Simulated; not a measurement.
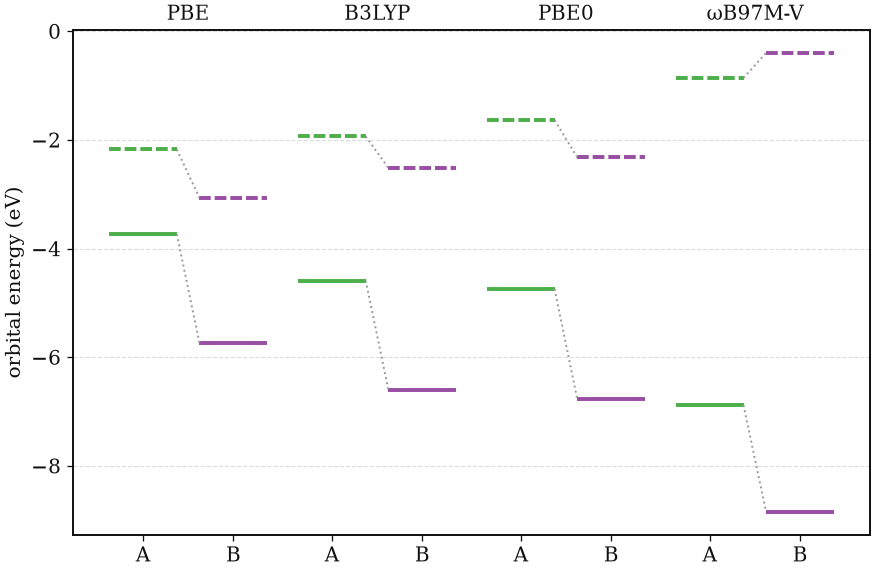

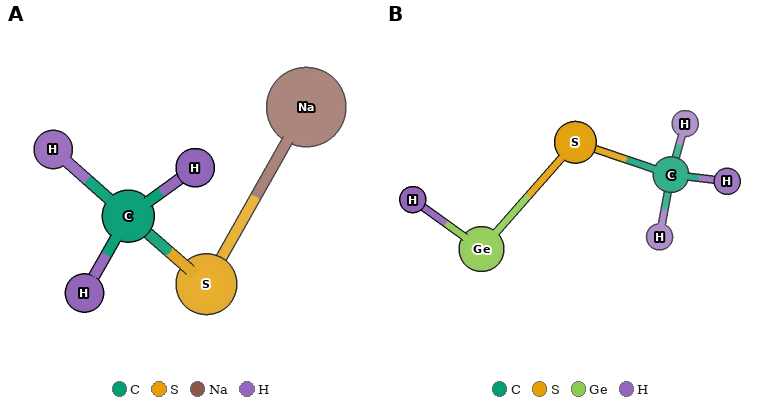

One change: A, CH₃NaS (SMILES C[S][Na]), becomes B, CH₄GeS (SMILES C[S][GeH]). Na on S is replaced by GeH. HOMO (solid) and LUMO (dashed) computed in def2-TZVPP at PBE0-D4/def2-TZVP geometries, both minima by their frequencies, gas phase.

**What does the change do to HOMO and LUMO?**

PBE: the HOMO falls by 2.00 eV, the LUMO falls by 0.89 eV, and the separation goes from 1.56 to 2.67 eV. B3LYP: the HOMO falls by 2.01 eV, the LUMO falls by 0.58 eV, and the separation goes from 2.65 to 4.08 eV. PBE0: the HOMO falls by 2.03 eV, the LUMO falls by 0.68 eV, and the separation goes from 3.11 to 4.45 eV. ωB97M-V: the HOMO falls by 1.97 eV, the LUMO rises by 0.46 eV, and the separation goes from 6.02 to 8.45 eV.

**Do the functionals agree on the effect?**

Not on every direction; the HOMO shift lies between −2.03 and −1.97 eV and the LUMO shift between −0.89 and 0.46 eV, while the separations themselves differ by up to 5.8 eV between functionals.
